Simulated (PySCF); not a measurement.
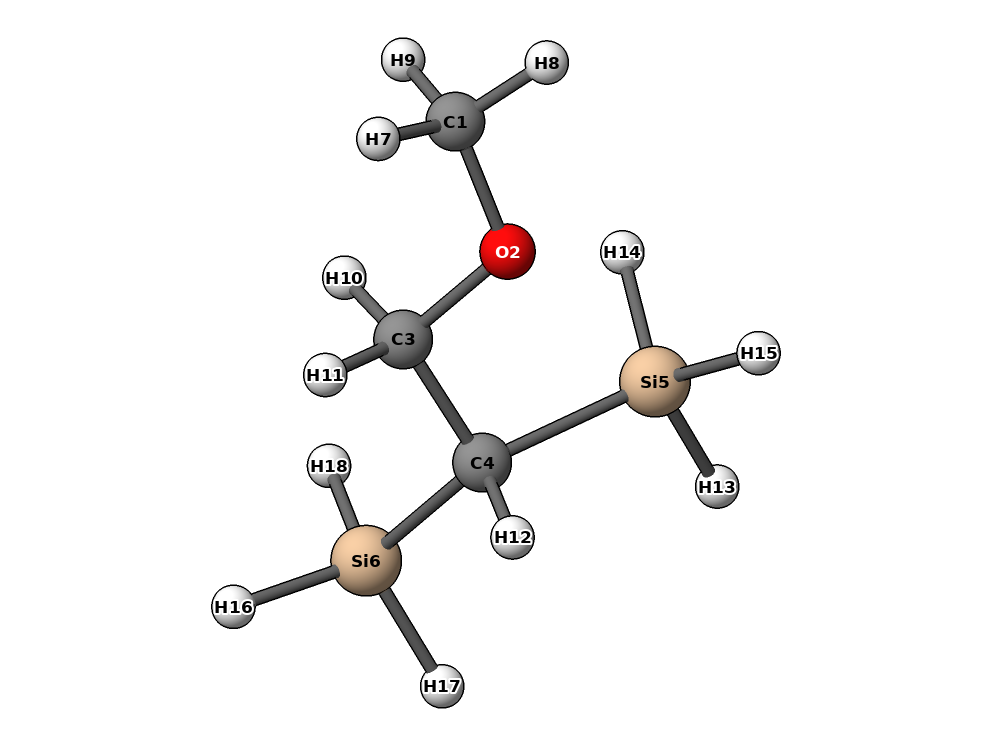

The questions are on Hirshfeld charges. The geometry was computed by an optimisation with GFN2-xTB. No frequency run is at hand to confirm it as a minimum. Level of theory: PBE0/pcSseg-1, gas phase (PySCF 2.14.0).

**Which atom carries the highest charge (most positive or least negative)?**

Si6 (0.31 e).

**And the lowest?**

C4 (−0.20 e).

Give the Hirshfeld charges atom by atom.

| atom | value (e) |
| --- | --- |
| C1 | −0.04 |
| O2 | −0.11 |
| C3 | 0.00 |
| C4 | −0.20 |
| Si5 | 0.29 |
| Si6 | 0.31 |
| H7 | 0.04 |
| H8 | 0.05 |
| H9 | 0.04 |
| H10 | 0.03 |
| H11 | 0.03 |
| H12 | 0.04 |
| H13 | −0.09 |
| H14 | −0.08 |
| H15 | −0.08 |
| H16 | −0.08 |
| H17 | −0.07 |
| H18 | −0.08 |

The geometry is semi-empirical. Around Si such bond lengths and angles can be off by a tenth of an ångström or more and by several degrees, and values that hang on the shape move with them.

The PBE0/pcSseg-1 NMR shielding run behind this (18 atoms in its input) took 27 s of wall time on one thread of Arm Neoverse V1, with a peak memory of 0.87 GiB. The host was shared with other jobs.
